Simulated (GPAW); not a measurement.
# tetragonal SnO monolayer in an electric field

Wanted: the out-of-plane polarisability of tetragonal SnO monolayer.

Method: GPAW, PAW setups; layer in a repeated cell with vacuum, relaxation of atoms and in-plane cell, in the first sound run; inputs show where later runs differ, in GPAW 26.7.0.

### Step 1. Starting point

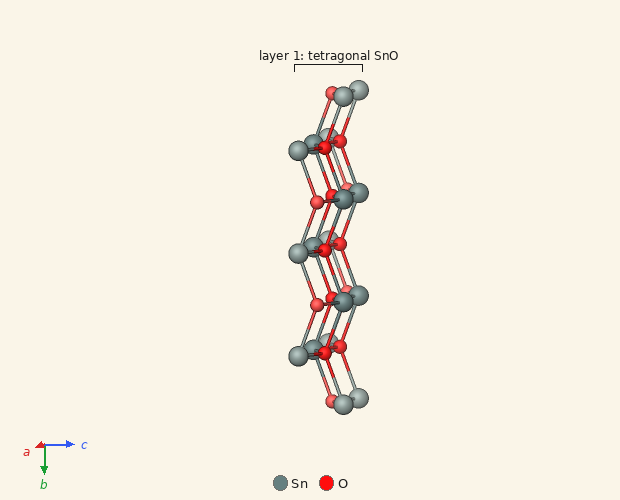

Start, viewed from the side, with the c axis across the page; tin teal, oxygen red. 1×2×1 cells are drawn. Some periodic images of atoms are drawn too.

The cell holds 4 atoms: 2 Sn and 2 O. Cell: a = 3.850 Å, b = 3.850 Å, c = 19.414 Å, α = 90.0°, β = 90.0°, γ = 90.0°. Vacuum lies along c.

Coordinates:

```cif
data_structure
_symmetry_space_group_name_H-M 'P 1'
_symmetry_Int_Tables_number 1
_cell_length_a 3.8500
_cell_length_b 3.8500
_cell_length_c 19.4142
_cell_angle_alpha 90.000
_cell_angle_beta 90.000
_cell_angle_gamma 90.000
_cell_volume 287.77
loop_
_atom_site_label
_atom_site_type_symbol
_atom_site_fract_x
_atom_site_fract_y
_atom_site_fract_z
_atom_site_occupancy
Sn1 Sn 0.50000 0.00000 0.46358 1
O2 O 0.00000 0.00000 0.50000 1
O3 O 0.50000 0.50000 0.50000 1
Sn4 Sn 0.00000 0.50000 0.53642 1
```

### Step 2. Relaxation

Forces are removed first; all later runs use this geometry.

The input, run.py:

```python
import json
import numpy as np
from ase import Atoms
from ase.filters import FrechetCellFilter
from ase.optimize import BFGS
from gpaw import GPAW, PW

slab = Atoms(
    ['Sn', 'O', 'O', 'Sn'],
    positions=[
        [1.92500, 0.00000, 9.00000],
        [0.00000, 0.00000, 9.70711],
        [1.92500, 1.92500, 9.70711],
        [0.00000, 1.92500, 10.41421]],
    cell=[[3.85, 0.0, 0.0], [0.0, 3.85, 0.0], [0.0, 0.0, 19.4142]],
    pbc=[True, True, True])

slab.calc = GPAW(mode=PW(600), xc='PBE', kpts={'size': (7, 7, 1), 'gamma': True},
                 occupations={'name': 'fermi-dirac', 'width': 0.05}, nbands='200%',
                 convergence={'density': 1e-05}, maxiter=200,
                 symmetry={'tolerance': 1e-3}, txt='slab.txt')
result = {}
# The in-plane cell is free; stress needs a cell that repeats along all three vectors
path = []
opt = BFGS(FrechetCellFilter(slab, mask=[1, 1, 0, 0, 0, 1]), maxstep=0.2)
opt.attach(lambda: path.append((slab.get_potential_energy(), slab.positions.tolist(), slab.get_forces().tolist())))
result['relaxed'] = bool(opt.run(fmax=0.02, steps=45))
result['path'] = path
result['cell'] = slab.cell.tolist()
print('in-plane lattice', slab.cell.cellpar().round(4)[[0, 1, 5]])
energy = slab.get_potential_energy()
fermi = slab.calc.get_fermi_level()
v = slab.calc.get_electrostatic_potential().mean((0, 1)) - fermi
n = slab.calc.get_pseudo_density().mean((0, 1))
L = slab.cell[2, 2]
z = np.arange(len(v)) * L / len(v)
low, high = slab.positions[:, 2].min(), slab.positions[:, 2].max()
below, above = np.interp([low - 6.8, high + 6.8], z, v)
slopes = [np.interp(x, z, np.gradient(v, z)) for x in (low - 6.8, high + 6.8)]
eps = np.array([[slab.calc.get_eigenvalues(k, s) for k in range(len(slab.calc.get_ibz_k_points()))]
                for s in range(slab.calc.get_number_of_spins())]) - fermi
top, bottom = eps[eps < 0].max(), eps[eps > 0].min()
dipole = slab.get_dipole_moment()[2]
print(f'energy {energy:.4f} eV, Fermi level {fermi:.4f} eV, dipole {dipole:.5f} e A')
print(f'potential 6.8 A off the faces, from the Fermi level: lower {below:.4f} eV, upper {above:.4f} eV')
print(f'slope of the potential there: lower {slopes[0]:.5f}, upper {slopes[1]:.5f} eV/A')
print(f'nearest levels on the mesh: {top:.4f} and {bottom:.4f} eV')
print('magnetic moment', round(slab.get_magnetic_moment(), 3))
result.update(energy=energy, fermi=fermi, dipole=dipole, below=below, above=above, slopes=slopes, edges=[top, bottom],
              z=z.tolist(), v=v.tolist(), n=n.tolist(), positions=slab.positions.tolist(),
              forces=slab.get_forces(apply_constraint=False).tolist(), moments=slab.get_magnetic_moments().tolist())
json.dump(result, open('result.json', 'w'))
```

Started as:

```
> OMP_NUM_THREADS=1 OPENBLAS_NUM_THREADS=1 python run.py
```

The program printed:

```text
Step          Energy          fmax
BFGS:    0      -19.568934        7.526732
BFGS:    1      -21.508494        5.170264
BFGS:    2      -23.060006        1.400412
BFGS:    3      -23.164087        0.784845
BFGS:    4      -23.194671        0.907472
BFGS:    5      -23.240703        0.956303
BFGS:    6      -23.278855        0.770431
BFGS:    7      -23.302580        0.634364
BFGS:    8      -23.306157        0.070878
BFGS:    9      -23.309727        0.002531
in-plane lattice [ 3.7724  3.7724 90.    ]
energy -23.3097 eV, Fermi level -1.2619 eV, dipole 0.00021 e A
potential 6.8 A off the faces, from the Fermi level: lower 4.0792 eV, upper 4.0788 eV
slope of the potential there: lower -0.00022, upper 0.00045 eV/A
nearest levels on the mesh: -1.4213 and 1.6716 eV
magnetic moment 0.0
```

Elapsed: 6.8 min, on 1 thread of AMD EPYC 9B14 (Zen 4), shared host; peak memory 0.49 GiB.

Numbers from this step:

| Quantity | Value |
| --- | --- |
| dipole along the normal | 2.07e-4 e·Å |
| levels nearest the Fermi level on the mesh | -1.421, 1.672 eV from the Fermi level |

Table of electrostatic potential energy of an electron (without an applied field's), less the Fermi level, planar mean by z:

```
z (Å)  electrostatic potential energy of an electron (without an applied field's), less the Fermi level, planar mean (eV)
    0                                                                                                                4.08
    1                                                                                                                4.08
    2                                                                                                                4.08
    3                                                                                                                4.08
    4                                                                                                                4.08
    5                                                                                                                4.07
    6                                                                                                                4.01
    7                                                                                                                3.15
    8                                                                                                               -5.69
    9                                                                                                               -6.96
   10                                                                                                               -7.71
   11                                                                                                               -12.7
   12                                                                                                                1.50
   13                                                                                                                3.87
   14                                                                                                                4.06
   15                                                                                                                4.08
   16                                                                                                                4.08
   17                                                                                                                4.08
   18                                                                                                                4.08
   19                                                                                                                4.08
```

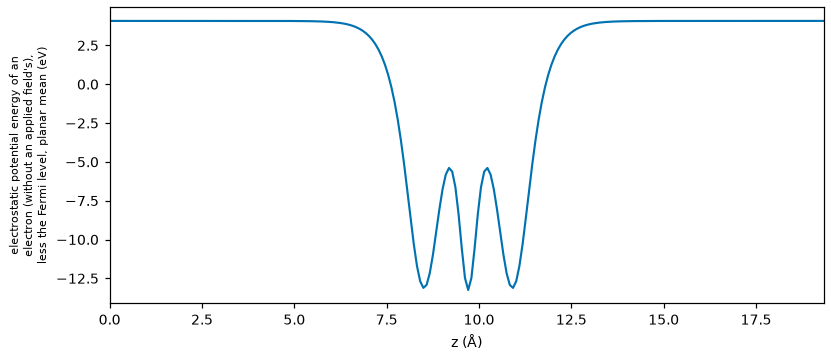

Electrostatic potential energy of an electron (without an applied field's), less the Fermi level, planar mean against z.

The pseudo valence density, planar mean oscillates, so the rows of the table below give means over windows of 1 Å about each position, cut where the curve ends. Its maxima inside the range that stand out by 2 % of the span (Å: e/Å³): 8.5: 1.01, 9.7: 1.07, 10.9: 1.01. Its minima: 9.0: 0.514, 10.4: 0.514.

Table of pseudo valence density, planar mean by z; means over each step:

```
z (Å)  pseudo valence density, planar mean (e/Å³)
    4                                      1.9e-5
    5                                      2.7e-4
    6                                     0.00352
    7                                      0.0392
    8                                       0.438
    9                                       0.720
   10                                       0.787
   11                                       0.709
   12                                       0.103
   13                                     0.00976
   14                                      7.7e-4
   15                                      5.8e-5
```

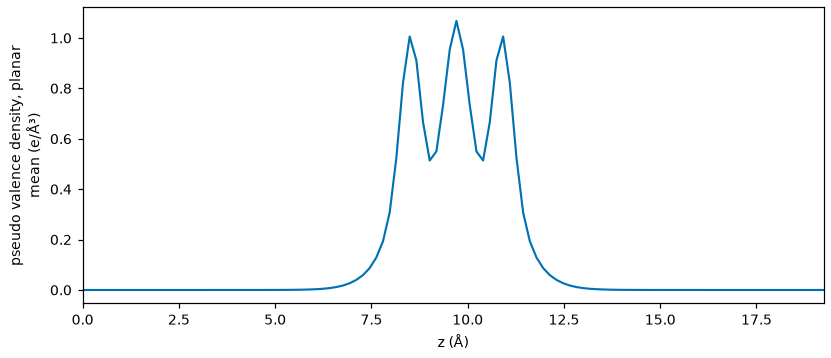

Pseudo valence density, planar mean, plotted against z.

The relaxation lowered the energy of the cell by 3.74 eV (energies extrapolated to zero smearing; the optimiser's log prints free energies). The largest force left on a free atom is 0.0025 eV/Å.

### Step 3. Plane waves, PBE

With the geometry fixed, the planar mean of the potential gives the vacuum level on each side.

This step: GPAW, PAW setups; slab in vacuum (GPAW 26.7.0).

The cell differs from the one that the last finished run ended in (c 19.414 → 20.393 Å).

run.py: that of step 2 with these lines changed.

```diff
@@ -3,4 +3,2 @@
 from ase import Atoms
-from ase.filters import FrechetCellFilter
-from ase.optimize import BFGS
 from gpaw import GPAW, PW
@@ -10,22 +8,15 @@
     positions=[
-        [1.92500, 0.00000, 9.00000],
-        [0.00000, 0.00000, 9.70711],
-        [1.92500, 1.92500, 9.70711],
-        [0.00000, 1.92500, 10.41421]],
-    cell=[[3.85, 0.0, 0.0], [0.0, 3.85, 0.0], [0.0, 0.0, 19.4142]],
-    pbc=[True, True, True])
+        [1.88622, -0.00000, 9.00000],
+        [-0.00000, -0.00000, 10.19631],
+        [1.88622, 1.88622, 10.19631],
+        [-0.00000, 1.88622, 11.39260]],
+    cell=[[3.77244, -0.0, 0.0], [-0.0, 3.77244, 0.0], [0.0, 0.0, 20.3926]],
+    pbc=[True, True, False])
 
-slab.calc = GPAW(mode=PW(600), xc='PBE', kpts={'size': (7, 7, 1), 'gamma': True},
+slab.calc = GPAW(mode=PW(500), xc='PBE', kpts={'size': (7, 7, 1), 'gamma': True},
                  occupations={'name': 'fermi-dirac', 'width': 0.05}, nbands='200%',
                  convergence={'density': 1e-05}, maxiter=200,
+                 poissonsolver={'dipolelayer': 'xy'},
                  symmetry={'tolerance': 1e-3}, txt='slab.txt')
 result = {}
-# The in-plane cell is free; stress needs a cell that repeats along all three vectors
-path = []
-opt = BFGS(FrechetCellFilter(slab, mask=[1, 1, 0, 0, 0, 1]), maxstep=0.2)
-opt.attach(lambda: path.append((slab.get_potential_energy(), slab.positions.tolist(), slab.get_forces().tolist())))
-result['relaxed'] = bool(opt.run(fmax=0.02, steps=45))
-result['path'] = path
-result['cell'] = slab.cell.tolist()
-print('in-plane lattice', slab.cell.cellpar().round(4)[[0, 1, 5]])
 energy = slab.get_potential_energy()
```

The program printed:

```text
energy -22.6168 eV, Fermi level -1.6436 eV, dipole 0.00014 e A
potential 6.8 A off the faces, from the Fermi level: lower 4.3284 eV, upper 4.3270 eV
slope of the potential there: lower -0.00067, upper 0.00067 eV/A
nearest levels on the mesh: -1.1751 and 1.9119 eV
magnetic moment 0.0
```

Run time: 24 s. Hardware: 1 thread; peak memory 0.26 GiB.

Numbers from this step:

| Property | Result |
| --- | --- |
| dipole along the normal | 1.41e-4 e·Å |
| levels nearest the Fermi level on the mesh | -1.175, 1.912 eV from the Fermi level |
| upper work function | 4.327 eV |
| lower work function | 4.328 eV |
| upper ionisation energy | 5.502 eV |

The electrostatic potential energy of an electron (without an applied field's), less the Fermi level, planar mean by z:

```
z (Å)  electrostatic potential energy of an electron (without an applied field's), less the Fermi level, planar mean (eV)
    0                                                                                                                4.33
    2                                                                                                                4.33
    4                                                                                                                4.33
    6                                                                                                                4.31
    8                                                                                                                1.08
   10                                                                                                               -9.76
   12                                                                                                               -3.68
   14                                                                                                                4.27
   16                                                                                                                4.33
   18                                                                                                                4.33
   20                                                                                                                4.33
```

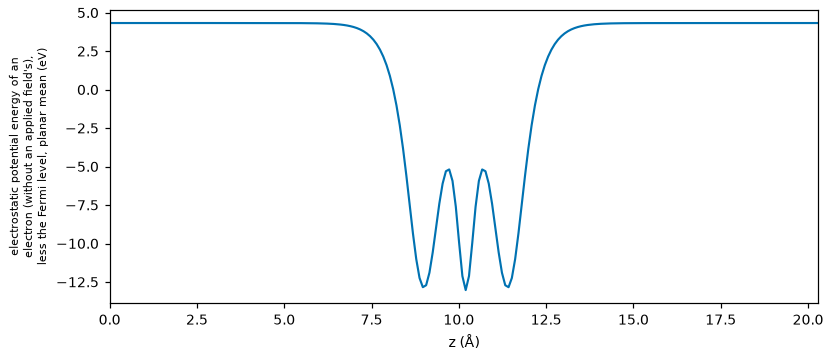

Electrostatic potential energy of an electron (without an applied field's), less the Fermi level, planar mean against z.

The pseudo valence density, planar mean oscillates, so the rows of the table below give means over windows of 2 Å about each position, cut where the curve ends. Its maxima inside the range that stand out by 2 % of the span (Å: e/Å³): 9.1: 0.996, 10.2: 1.06, 11.3: 0.996. Its minima: 9.6: 0.522, 10.8: 0.522.

Pseudo valence density, planar mean against z; means over each step:

```
z (Å)  pseudo valence density, planar mean (e/Å³)
    4                                      1.1e-5
    6                                     0.00193
    8                                       0.245
   10                                       0.752
   12                                       0.402
   14                                     0.00518
   16                                      3.1e-5
```

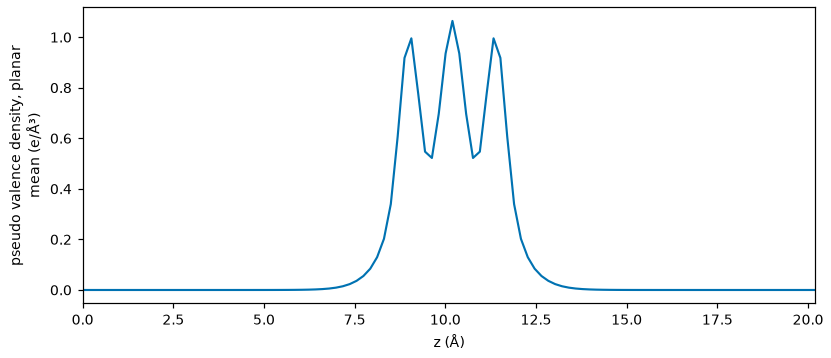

Pseudo valence density, planar mean against z.

The layer is gapped, so the Fermi level lies somewhere inside the gap, set by smearing and numerics, and these work functions are no property of the material; the band edges below the vacuum level are. The potential is flat to 6.7e-4 eV/Å where it is read, so the vacuum is wide enough.

### Step 4. In a field

A uniform field along the normal polarises the slab; the atoms stay fixed, so this is the electronic response alone.

run.py: that of step 3 with these lines changed.

```diff
@@ -4,2 +4,3 @@
 from gpaw import GPAW, PW
+from gpaw.external import ConstantElectricField
 
@@ -19,2 +20,3 @@
                  poissonsolver={'dipolelayer': 'xy'},
+                 external=ConstantElectricField(-0.2, [0, 0, 1]),
                  symmetry={'tolerance': 1e-3}, txt='slab.txt')
```

The program printed:

```text
energy -22.6245 eV, Fermi level -1.1707 eV, dipole -0.07739 e A
potential 6.8 A off the faces, from the Fermi level: lower 3.3643 eV, upper 4.3484 eV
slope of the potential there: lower -0.00067, upper 0.00067 eV/A
nearest levels on the mesh: -1.6503 and 1.4336 eV
magnetic moment 0.0
```

Elapsed: 50 s, on 1 thread; peak memory 0.37 GiB.

Numbers from this step:

```yaml
dipole_along_the_normal: -0.07739 e·Å
levels_nearest_the_fermi_level_on_the_mesh: -1.650, 1.434 eV from the Fermi level
potential_below_the_slab_the_applied_field_s_own_ramp_left_out: 3.364 eV from the Fermi level
potential_above_the_slab_the_applied_field_s_own_ramp_left_out: 4.348 eV from the Fermi level
```

Electrostatic potential energy of an electron (without an applied field's), less the Fermi level, planar mean against z:

```
z (Å)  electrostatic potential energy of an electron (without an applied field's), less the Fermi level, planar mean (eV)
    0                                                                                                                3.86
    2                                                                                                                3.36
    4                                                                                                                3.36
    6                                                                                                                3.35
    8                                                                                                               0.230
   10                                                                                                               -10.3
   12                                                                                                               -3.85
   14                                                                                                                4.28
   16                                                                                                                4.35
   18                                                                                                                4.35
   20                                                                                                                4.31
```

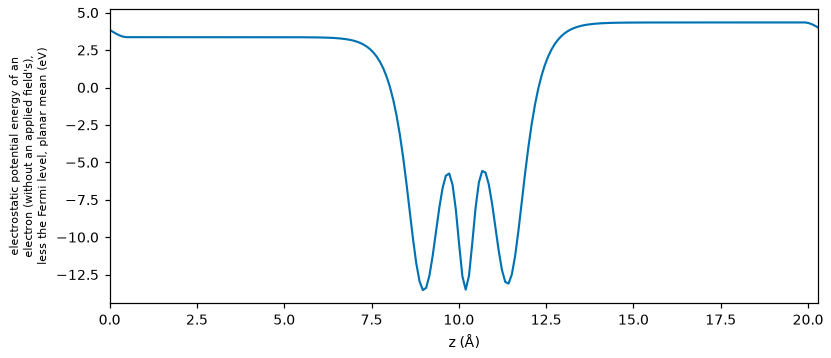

Electrostatic potential energy of an electron (without an applied field's), less the Fermi level, planar mean, plotted against z.

Force by atom:

```
atom  x (eV/Å)  y (eV/Å)  z (eV/Å)   size
 Sn1     0.000     0.000    -0.108  0.108
  O2     0.000     0.000     0.088  0.088
  O3     0.000     0.000     0.088  0.088
 Sn4     0.000     0.000    -0.066  0.066
```

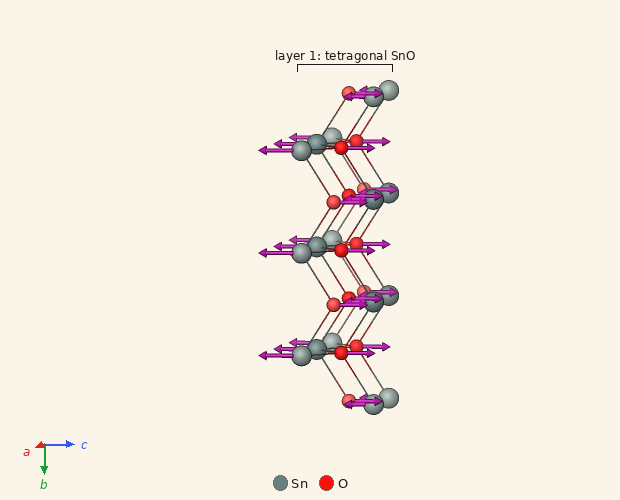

Force as arrows, the longest 0.108 eV/Å. 1×2×1 cells are drawn. Some periodic images of atoms are drawn too.

The dipole is now -0.0774 e Å, against 1.4e-4 in the run without a field.

[end of part 1 of 2]

[Logs are printed without paths, hosts, clocks, repeated set-up lines and the standing remarks that a program may print on its own settings, such as how far it seeks lower states.]

[Hosts, paths, dates, database ids (printed as entryN), source tags and the programs' standing remarks are cut or masked in the printed files.]
